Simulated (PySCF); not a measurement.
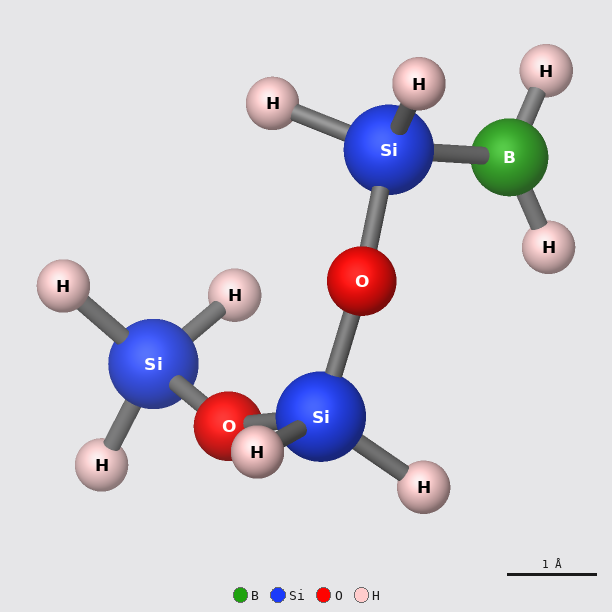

Ball-and-stick drawing of a structure. Every bond is drawn as one stick, whatever its order.

The computed structure is the end point of a GFN2-xTB optimisation. No frequency run is at hand to confirm it as a minimum.

What does the picture show?

It has 15 atoms: 1 boron, 9 hydrogen, 2 oxygen and 3 silicon (BH₉O₂Si₃). As SMILES it reads `B[SiH2]O[SiH2]O[SiH3]`. It has no ring. Among its groups: Si–H bond, Si–O bond, B–H bond. The point group is C1. Coordination: 1 B trigonal planar; 3 Si tetrahedral; 2 O bent.

The parts below concern this one geometry. Atoms keep their numbers from picture to picture.

### Shape

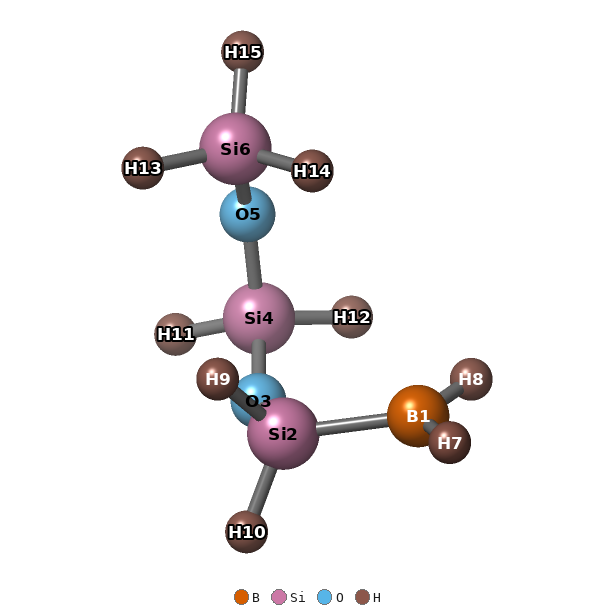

The atoms are numbered. No frequency run is at hand to confirm it as a minimum.

Which atoms are bonded, and how long are the bonds?

| bond | length (Å) | order |
| --- | --- | --- |
| B1–Si2 | 1.955 | single |
| B1–H7 | 1.170 | single |
| B1–H8 | 1.170 | single |
| Si2–O3 | 1.642 | single |
| Si2–H9 | 1.479 | single |
| Si2–H10 | 1.474 | single |
| O3–Si4 | 1.610 | single |
| Si4–O5 | 1.621 | single |
| Si4–H11 | 1.453 | single |
| Si4–H12 | 1.457 | single |
| O5–Si6 | 1.616 | single |
| Si6–H13 | 1.463 | single |
| Si6–H14 | 1.467 | single |
| Si6–H15 | 1.461 | single |

### Electronic properties

No frequency run is at hand to confirm it as a minimum. Method: B3LYP/pcJ-1, gas phase (PySCF 2.14.0).

> Estimate the dipole moment.

1.27 D.

### Spin–spin coupling

No frequency run is at hand to confirm it as a minimum. Properties computed with B3LYP/pcJ-1 indirect spin-spin coupling, non-relativistic, gas phase (PySCF 2.14.0). Isotopes: 11B, 1H, 17O, 29Si.

Give the spin–spin coupling constants of these pairs, with the number of bonds between them: B1/H7, Si2/H10, Si6/H15, Si6/H14, B1/H9, B1/H10, Si2/H7, Si2/H8, Si4/Si6, Si4/H10, Si4/H15, Si6/H11.

```tsv
pair	bonds apart	J (Hz)
B1, H7	1	123.8
Si2, H10	1	−217.0
Si6, H15	1	−239.6
Si6, H14	1	−219.4
B1, H9	2	13.8
B1, H10	2	13.3
Si2, H7	2	−15.1
Si2, H8	2	−6.3
Si4, Si6	2	−1.8
Si4, H10	3	−6.7
Si4, H15	3	−6.1
Si6, H11	3	−1.9
```

### Quadrupole coupling

No frequency run is at hand to confirm it as a minimum. Electric field gradients from the ground-state density, B3LYP/pcJ-1 (PySCF 2.14.0), non-relativistic apart from any core potentials.

Give the largest field-gradient component, the quadrupole coupling constant and the asymmetry for 11B at B1 (Q = 40.59 mb), 17O at O3 (Q = −25.6 mb), 17O at O5 (Q = −25.6 mb).

```json
{"atom": "B1", "V_zz (a.u.)": "0.665", "e²qQ/h (MHz)": "6.34", "η": "0.01"}
{"atom": "O3", "V_zz (a.u.)": "1.008", "e²qQ/h (MHz)": "−6.06", "η": "0.21"}
{"atom": "O5", "V_zz (a.u.)": "1.021", "e²qQ/h (MHz)": "−6.14", "η": "0.22"}
```

The geometry is semi-empirical. Around B, Si such bond lengths and angles can be off by a tenth of an ångström or more and by several degrees, and values that hang on the shape move with them.

Cost: the B3LYP/pcJ-1 indirect spin-spin coupling run behind this (15 atoms in its input) took 2.8 min (wall time) on one thread of Intel Xeon at 2.5 GHz, with a peak memory of 1.1 GiB. The host was shared with other jobs, which can slow a run.
